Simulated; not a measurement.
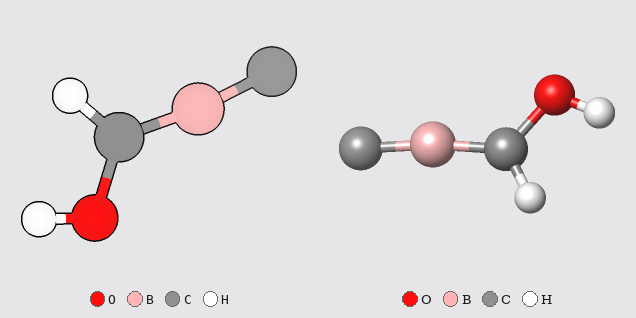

Both panels show the same species.

State: charge −1, singlet. The computed structure is the end point of a PBE0-D4/def2-TZVPD optimisation. No frequency run is at hand to confirm it as a minimum.

Describe the molecule.

Formula C₂H₂BO⁻. This geometry has Cs symmetry. All atoms lie on one plane. Coordination: 1 O bent; 1 B linear; 1 C trigonal planar.

Timing: the PBE0-D4/def2-TZVPD run behind this (6 atoms in its input) took 21 s (wall time) on 2 threads of Arm Neoverse V2. The host was shared, so the time is rough. The program was a development build.
